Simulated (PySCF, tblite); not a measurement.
# C₆H₁₁AsSi: geometry, infrared bands and NMR shifts

What infrared bands and NMR shifts should C₆H₁₁AsSi (`[AsH2][SiH2]CC#CC1CC1`) show?

Computed with tblite 0.8.0 and PySCF 2.14.0, with density-fitted response routines of our own, on a single molecule in the gas phase. Atoms are numbered from 0 throughout.

## Step 1: The molecule as given

19 atoms, charge 0, multiplicity 1; geometry from: force field or distance geometry start.

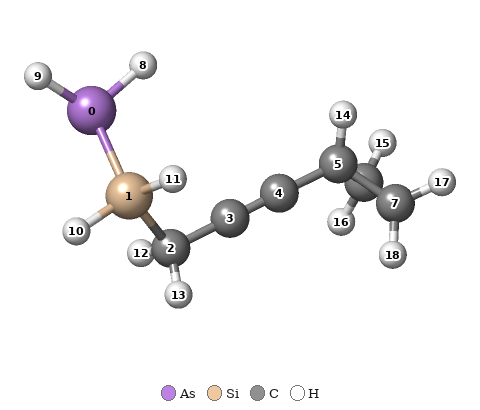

As it starts; arsenic purple, silicon light orange, carbon grey, hydrogen white, atoms numbered.

## Step 2: Optimising the geometry with GFN2-xTB

Job settings and geometry (Å):

```
{"job": {"kind": "relax", "xc": "GFN2-xTB", "basis": "xTB"}, "charge": 0, "multiplicity": 1}
As    -3.471100     1.261200     0.181500
Si    -2.810900    -0.940000     0.050200
C     -1.335500    -1.078800    -1.082800
C     -0.186200    -0.535800    -0.361600
C      0.763400    -0.093200     0.252700
C      1.919900     0.455600     0.947900
C      3.006800     1.008200     0.040600
C      3.226300    -0.261300     0.843600
H     -2.476800     2.161300     0.953800
H     -4.950900     1.416500     0.696600
H     -3.899700    -1.740700    -0.546300
H     -2.437100    -1.506000     1.353000
H     -1.553500    -0.467000    -1.994300
H     -1.147300    -2.102300    -1.399300
H      1.685000     0.997400     1.889000
H      3.419500     1.965000     0.385600
H      2.937000     0.812600    -1.058500
H      3.993900    -0.133900     1.627900
H      3.307600    -1.209500     0.243300
```

Started as:

```sh
OMP_NUM_THREADS=1 python probes_run.py task.json out
```

One launch serves the whole session: the jobs run in the order shown.

What it wrote:

```text
step      E/eV     max force
  0    -609.98667    2.410
  1    -610.25457    2.132
  2    -610.44149    5.646
  3    -610.74845    1.535
  4    -610.86955    1.295
  5    -611.02372    0.658
  6    -611.06392    0.523
  7    -611.10176    0.474
  8    -611.12027    0.349
  9    -611.13410    0.281
 10    -611.14339    0.264
 11    -611.14987    0.205
 12    -611.15505    0.191
 13    -611.16151    0.312
 14    -611.16943    0.383
 15    -611.17807    0.341
 16    -611.18541    0.188
 17    -611.18923    0.101
 18    -611.19061    0.085
 19    -611.19167    0.095
 20    -611.19291    0.089
 21    -611.19440    0.107
 22    -611.19597    0.116
 23    -611.19723    0.084
 24    -611.19811    0.084
 25    -611.19878    0.076
 26    -611.19940    0.067
 27    -611.20004    0.071
 28    -611.20067    0.058
 29    -611.20127    0.073
 30    -611.20183    0.073
 31    -611.20241    0.058
 32    -611.20308    0.066
 33    -611.20385    0.060
 34    -611.20461    0.052
 35    -611.20525    0.055
 36    -611.20581    0.047
 37    -611.20637    0.048
 38    -611.20690    0.045
 39    -611.20731    0.054
 40    -611.20762    0.046
 41    -611.20791    0.048
 42    -611.20827    0.053
 43    -611.20876    0.059
 44    -611.20926    0.054
 45    -611.20960    0.035
 46    -611.20981    0.032
 47    -611.20998    0.038
 48    -611.21015    0.043
 49    -611.21033    0.033
 50    -611.21049    0.023
 51    -611.21061    0.021
 52    -611.21071    0.029
 53    -611.21079    0.025
 54    -611.21086    0.019
 55    -611.21094    0.019
 56    -611.21104    0.029
 57    -611.21118    0.042
 58    -611.21138    0.049
 59    -611.21162    0.044
 60    -611.21187    0.038
 61    -611.21212    0.036
 62    -611.21241    0.038
 63    -611.21277    0.050
 64    -611.21318    0.053
 65    -611.21362    0.046
 66    -611.21408    0.049
 67    -611.21450    0.043
 68    -611.21485    0.035
 69    -611.21512    0.035
 70    -611.21539    0.038
 71    -611.21573    0.047
 72    -611.21615    0.050
 73    -611.21654    0.045
 74    -611.21686    0.046
 75    -611.21718    0.040
 76    -611.21757    0.042
 77    -611.21804    0.051
 78    -611.21849    0.043
 79    -611.21885    0.043
 80    -611.21920    0.045
 81    -611.21964    0.050
 82    -611.22002    0.049
 83    -611.22047    0.065
 84    -611.22084    0.048
 85    -611.22135    0.034
 86    -611.22160    0.034
 87    -611.22220    0.049
 88    -611.22254    0.053
 89    -611.22295    0.041
 90    -611.22332    0.042
 91    -611.22364    0.035
 92    -611.22391    0.035
 93    -611.22424    0.048
 94    -611.22468    0.053
 95    -611.22515    0.047
 96    -611.22550    0.043
 97    -611.22568    0.039
 98    -611.22579    0.033
 99    -611.22593    0.035
100    -611.22613    0.028
101    -611.22629    0.034
102    -611.22642    0.023
103    -611.22651    0.024
104    -611.22657    0.022
105    -611.22660    0.054
106    -611.22665    0.039
107    -611.22671    0.035
108    -611.22685    0.018
109    -611.22692    0.022
110    -611.22702    0.026
111    -611.22711    0.024
112    -611.22722    0.027
113    -611.22732    0.025
114    -611.22741    0.020
115    -611.22750    0.025
116    -611.22760    0.026
117    -611.22773    0.025
118    -611.22787    0.023
119    -611.22797    0.015
120    -611.22802    0.017
121    -611.22806    0.018
122    -611.22812    0.018
123    -611.22818    0.014
124    -611.22826    0.016
125    -611.22833    0.016
126    -611.22838    0.017
127    -611.22843    0.013
128    -611.22846    0.011
129    -611.22849    0.012
130    -611.22852    0.015
131    -611.22856    0.017
132    -611.22860    0.013
133    -611.22864    0.013
134    -611.22868    0.013
135    -611.22871    0.016
136    -611.22876    0.019
137    -611.22881    0.020
138    -611.22888    0.021
139    -611.22897    0.026
140    -611.22908    0.030
141    -611.22922    0.040
142    -611.22940    0.035
143    -611.22959    0.047
144    -611.22981    0.028
145    -611.22998    0.032
146    -611.23019    0.033
147    -611.23039    0.041
148    -611.23064    0.039
149    -611.23071    0.050
150    -611.23091    0.020
151    -611.23097    0.021
152    -611.23106    0.016
153    -611.23115    0.017
154    -611.23120    0.017
155    -611.23125    0.011
156    -611.23128    0.012
157    -611.23131    0.011
158    -611.23133    0.010
```

Along the way: (not every step is listed)

```tsv
step	energy from step 0 (eV)	largest force (eV/Å)
0	0.0000	2.4102
1	-0.2679	2.1316
2	-0.4548	5.6465
3	-0.7618	1.5353
4	-0.8829	1.2951
5	-1.0371	0.6581
6	-1.0773	0.5231
7	-1.1151	0.4736
8	-1.1336	0.3487
22	-1.2093	0.1160
36	-1.2191	0.0468
50	-1.2238	0.0226
64	-1.2265	0.0531
78	-1.2318	0.0426
92	-1.2372	0.0352
106	-1.2400	0.0389
120	-1.2414	0.0168
134	-1.2420	0.0127
148	-1.2440	0.0392
153	-1.2445	0.0168
154	-1.2445	0.0166
155	-1.2446	0.0115
156	-1.2446	0.0117
157	-1.2446	0.0114
158	-1.2447	0.0100
```

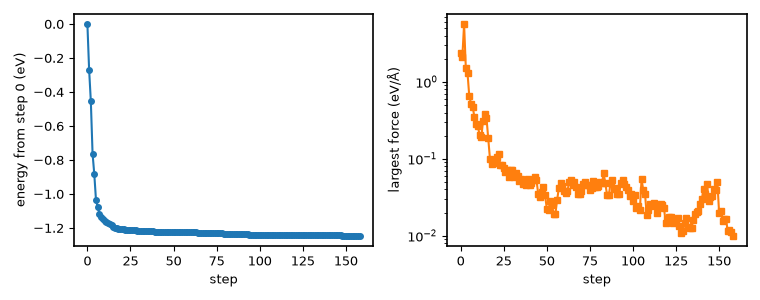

Energy and largest force along the relaxation.

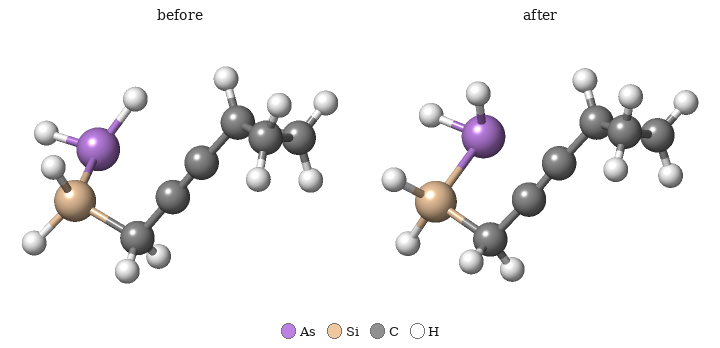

The geometry before (left) and after (right).

Close pairs (by a distance rule), those that changed most:

```tsv
bond	before (Å)	after (Å)	change (Å)
As0–H9	1.575	1.503	-0.072
Si1–C2	1.865	1.922	+0.057
As0–H8	1.548	1.497	-0.050
C7–H18	1.125	1.080	-0.046
C6–H16	1.119	1.080	-0.039
C4–C5	1.457	1.431	-0.026
C2–H12	1.119	1.093	-0.026
As0–Si1	2.302	2.328	+0.026
```

The next job starts from the end point, and lists it.

## Step 3: Infrared spectrum with GFN2-xTB

Job settings and geometry (Å):

```
{"job": {"kind": "ir", "xc": "GFN2-xTB", "basis": "xTB"}, "charge": 0, "multiplicity": 1}
As    -2.731593     1.486274     0.265293
Si    -2.932611    -0.800117    -0.121615
C     -1.324063    -1.334765    -1.027457
C     -0.200157    -0.677937    -0.408676
C      0.664871    -0.072786     0.167320
C      1.757974     0.589333     0.810186
C      2.892000     1.127902    -0.021745
C      3.109938    -0.074238     0.839728
H     -2.052934     1.265648     1.581523
H     -4.054254     1.539345     0.976998
H     -4.064497    -1.141441    -1.003808
H     -3.066149    -1.644678     1.078302
H     -1.375477    -1.045345    -2.080315
H     -1.189721    -2.416416    -0.989116
H      1.465474     1.164785     1.682727
H      3.337110     2.065912     0.274439
H      2.841226     0.983505    -1.090383
H      3.705659     0.028392     1.734333
H      3.207400    -1.034124     0.355135
```

What it wrote:

```text
mode    cm-1     km/mol
  1     -10.1      0.02
  2      16.3      0.04
  3      60.8      0.23
  4      97.4      0.33
  5     124.4      0.95
  6     131.3      0.93
  7     147.8      0.71
  8     253.7      1.03
  9     347.9      9.88
 10     372.4      7.24
 11     402.3     29.48
 12     436.2      6.06
 13     444.8      0.50
 14     550.8      4.63
 15     612.6     91.81
 16     645.7    101.55
 17     665.2      1.53
 18     709.5    152.77
 19     739.4     34.18
 20     763.2    157.77
 21     798.1    271.56
 22     807.8      1.13
 23     853.4      2.43
 24     951.6      2.60
 25     980.0      2.93
 26    1013.3    158.14
 27    1038.8     13.13
 28    1067.3      1.25
 29    1070.1      4.59
 30    1080.7      0.29
 31    1106.5      4.08
 32    1155.1      0.05
 33    1181.9      2.43
 34    1210.9     64.94
 35    1244.0      2.10
 36    1381.8      5.26
 37    1434.1      0.03
 38    1441.6      2.54
 39    1481.5      0.35
 40    1908.0    723.30
 41    1941.7    512.17
 42    2149.3    481.26
 43    2165.7    266.63
 44    2380.9      4.14
 45    2940.7     38.02
 46    2972.3     35.25
 47    3010.2     28.82
 48    3086.8     27.19
 49    3087.7     22.25
 50    3094.0     12.01
 51    3111.0     62.65
```

Which atoms move in the most intense modes:

```tsv
cm⁻¹	km/mol	atoms
710	152.8	H10 22 %, C2 21 %, Si1 11 %
763	157.8	H13 28 %, C2 25 %, H12 19 %, H11 14 %
798	271.6	H10 48 %, H11 44 %
1013	158.1	H9 49 %, H8 49 %
1908	723.3	H9 98 %
1942	512.2	H8 98 %
2149	481.3	H10 89 %
2166	266.6	H11 90 %
```

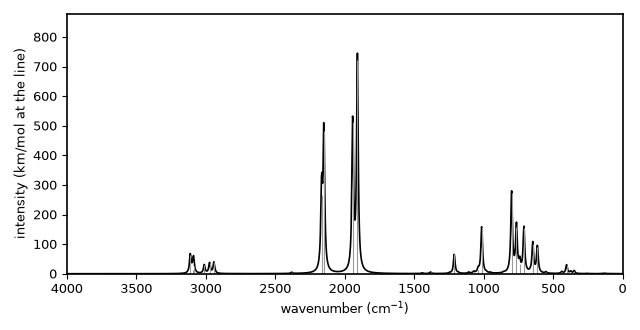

The infrared spectrum from these modes, unscaled. Lines are broadened to a width of 14 cm⁻¹ (Lorentzian).

## Step 4: Nuclear shieldings: PBE0/pcSseg-1

The job, as its differences from that of step 3:

```diff
@@ -1,2 +1,2 @@
-{"job": {"kind": "ir", "xc": "GFN2-xTB", "basis": "xTB"}, "charge": 0, "multiplicity": 1}
+{"job": {"kind": "nmr", "xc": "PBE0", "basis": "pcSseg-1"}, "charge": 0, "multiplicity": 1}
 As    -2.731593     1.486274     0.265293
```

Method: GIAO PBE0/pcSseg-1 NMR shielding, non-relativistic, gas phase.

What it wrote:

```text
coarse grid: 72016 points
cycle   1  E = -2759.5269459875  dE =  1.627e-01  |g| = 7.614e-01  |ddm| = 4.336e+00
cycle   2  E = -2759.5350886042  dE = -8.143e-03  |g| = 5.665e-01  |ddm| = 1.221e+00
cycle   3  E = -2759.5802440388  dE = -4.516e-02  |g| = 9.543e-02  |ddm| = 7.060e-01
cycle   4  E = -2759.5819556197  dE = -1.712e-03  |g| = 4.049e-02  |ddm| = 1.461e-01
cycle   5  E = -2759.5823060951  dE = -3.505e-04  |g| = 1.529e-02  |ddm| = 4.291e-02
cycle   6  E = -2759.5823646339  dE = -5.854e-05  |g| = 2.140e-03  |ddm| = 1.538e-02
cycle   7  E = -2759.5823657972  dE = -1.163e-06  |g| = 5.955e-04  |ddm| = 2.888e-03
final grid: 151344 points
cycle   8  E = -2759.5824496526  dE = -3.778e-08  |g| = 6.744e-04  |ddm| = 3.379e-03
cycle   9  E = -2759.5824496054  dE =  4.726e-08  |g| = 8.070e-04  |ddm| = 1.666e-03
cycle  10  E = -2759.5824497632  dE = -1.579e-07  |g| = 9.665e-05  |ddm| = 8.591e-04
cycle  11  E = -2759.5824497655  dE = -2.261e-09  |g| = 2.112e-05  |ddm| = 9.206e-05
cycle  12  E = -2759.5824497656  dE = -1.064e-10  |g| = 4.923e-06  |ddm| = 2.600e-05
converged SCF energy = -2759.5824497656

GIAO shielding tensors (ppm)
atom      isotropic    diamagn.    paramagn.     s11        s22        s33       span
  0 As    2021.231    2877.828    -856.596   1891.577   1981.677   2190.439    298.862
  1 Si     390.944     879.072    -488.128    339.780    393.772    439.280     99.500
  2 C      183.958     256.859     -72.902    174.806    181.154    195.913     21.108
  3 C      106.979     266.632    -159.653     14.130     33.870    272.936    258.807
  4 C       94.011     260.012    -166.001      2.150     13.612    266.271    264.122
  5 C      184.250     250.388     -66.137    155.862    168.290    228.599     72.737
  6 C      176.029     253.923     -77.894    143.776    174.800    209.511     65.735
  7 C      175.733     255.832     -80.100    143.432    174.441    209.325     65.893
  8 H       29.693      31.077      -1.384     21.622     25.536     41.921     20.300
  9 H       30.102      28.190       1.912     22.802     23.528     43.977     21.175
 10 H       27.175      27.660      -0.485     23.001     24.966     33.558     10.557
 11 H       26.922      28.384      -1.462     22.868     24.772     33.125     10.257
 12 H       29.957      30.849      -0.892     24.773     27.905     37.194     12.422
 13 H       29.837      29.976      -0.139     23.848     27.876     37.788     13.940
 14 H       30.472      32.332      -1.860     22.079     29.754     39.582     17.502
 15 H       31.061      30.272       0.789     25.621     26.429     41.132     15.511
 16 H       31.147      31.972      -0.825     25.813     28.700     38.927     13.114
 17 H       31.035      30.223       0.812     25.317     26.567     41.222     15.905
 18 H       31.147      32.090      -0.942     25.495     28.831     39.115     13.620
```

It took 71 s on 1 thread of Intel Xeon at 2.70GHz, shared host; peak memory 1.1 GiB.

Shifts follow as δ = σ(reference) − σ, with reference shieldings (ppm) from runs at the same level and on the same kind of geometry: ¹H TMS 31.72, ¹³C TMS 186.9, ²⁹Si TMS 349.2, ⁷⁵As AsH3 1989. The references are single molecules in the gas phase. Shifts against hydride references such as AlH4− lie on their own scale. Atoms listed in one row are averaged.

```tsv
atoms	environment	σ (ppm)	δ (ppm)
C4	alkyne carbon	94.0	92.9
C3	alkyne carbon	107.0	79.9
C6, C7	three-membered-ring carbon	175.9	11.0
C2	propargylic sp3 CH2 bonded to Si	184.0	3.0
C5	three-membered-ring carbon	184.3	2.7
H10, H11	hydrogen on a silicon bonded to C, As	27.05	4.67
H12, H13	hydrogen on a propargylic sp3 CH2 bonded to Si	29.90	1.82
H8, H9	hydrogen on an arsenic bonded to Si	29.90	1.82
H14	hydrogen on a three-membered-ring carbon	30.47	1.25
H15, H17	hydrogen on a three-membered-ring carbon	31.05	0.67
H16, H18	hydrogen on a three-membered-ring carbon	31.15	0.57
As0	arsenic bonded to Si, 2 H	2021	-33
Si1	silicon bonded to C, As, 2 H	390.9	-41.8
```

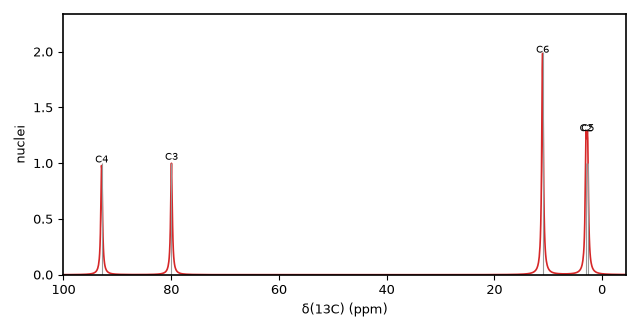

¹³C lines at the computed shifts, without couplings. Lines are broadened to a width of 0.36 ppm (Lorentzian).

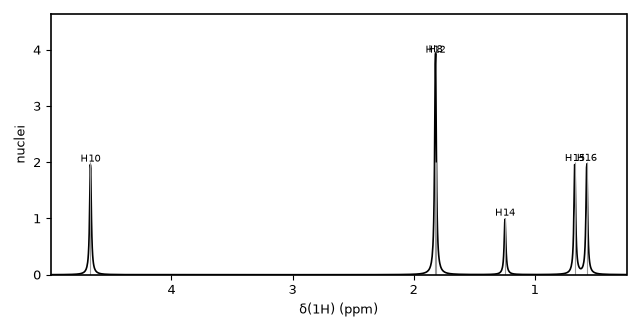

¹H lines at the computed shifts, without couplings. Lines are broadened to a width of 0.02 ppm (Lorentzian).

The run also stored atomic charges by several schemes (e):

```tsv
atoms	Mulliken	IAO	Hirshfeld	ESP fit
As0	-0.33	-0.03	0.04	-0.19
Si1	0.59	0.57	0.28	0.38
C2	-0.46	-0.54	-0.15	-0.42
C3	-0.17	-0.08	-0.07	0.04
C4	0.01	-0.08	-0.06	-0.18
C5	-0.33	-0.15	-0.03	-0.07
C6, C7	-0.17	-0.28	-0.08	-0.30
```

Mulliken charges:

As0 -0.33; Si1 0.59; C2 -0.46; C3 -0.17; C4 0.01; C5 -0.33; C6 -0.17; C7 -0.17; H8 0.08; H9 0.06; H10 -0.07; H11 -0.06; H12 0.17; H13 0.17; H14 0.14; H15 0.13; H16 0.14; H17 0.13; H18 0.14

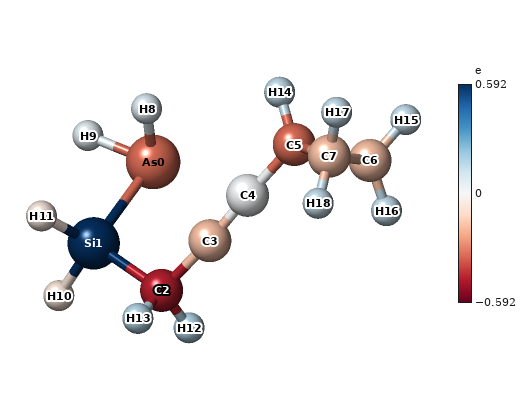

Mulliken charges, as colours on the atoms.

Mayer bond orders: As0–Si1 0.96, Si1–C2 0.86, C2–C3 1.17, C3–C4 2.48, C4–C5 1.18, C5–C6 0.93, C6–C7 0.98, C7–C5 0.93.

Ring of atoms C5, C6, C7: NICS(0) -43.8, NICS(1) -8.6, NICS(1)zz -22.6 ppm (means of both faces).

In rings of three or four atoms NICS is ruled by the nearby σ bonds, so it says little on aromaticity.

## Step 5: What came out

```
                                                               quantity                                   value
                              strongest single infrared mode (GFN2-xTB)                   1908 cm⁻¹, 723 km/mol
                                           zero-point energy (GFN2-xTB)                           86.7 kcal/mol
¹³C shifts against TMS (PBE0/pcSseg-1, means over atoms taken as alike)          92.9, 79.9, 11.0, 3.0, 2.7 ppm
 ¹H shifts against TMS (PBE0/pcSseg-1, means over atoms taken as alike)  4.67, 1.82, 1.82, 1.25, 0.67, 0.57 ppm
                               ⁷⁵As shifts against AsH3 (PBE0/pcSseg-1)                                 -33 ppm
                                ²⁹Si shifts against TMS (PBE0/pcSseg-1)                               -41.8 ppm
```

In words: Relaxing lowered the energy by 1.245 eV in 158 steps; the close pair that moved most is As0–H9, from 1.575 to 1.503 Å. The lowest mode is slightly imaginary (10i cm⁻¹), a soft motion within the noise of the Hessian, so the minimum is not strictly shown. The strongest single mode, at 1908 cm⁻¹, moves mainly H9. Unscaled tight-binding wavenumbers are off by several per cent, some by more. Its intensities can rank the bands wrongly. At PBE0/pcSseg-1: Shielding is most anisotropic at As0 (span 299 ppm, paramagnetic term -857 ppm). Spin-orbit coupling is left out, which matters for shieldings and couplings at and beside the heavy atoms.
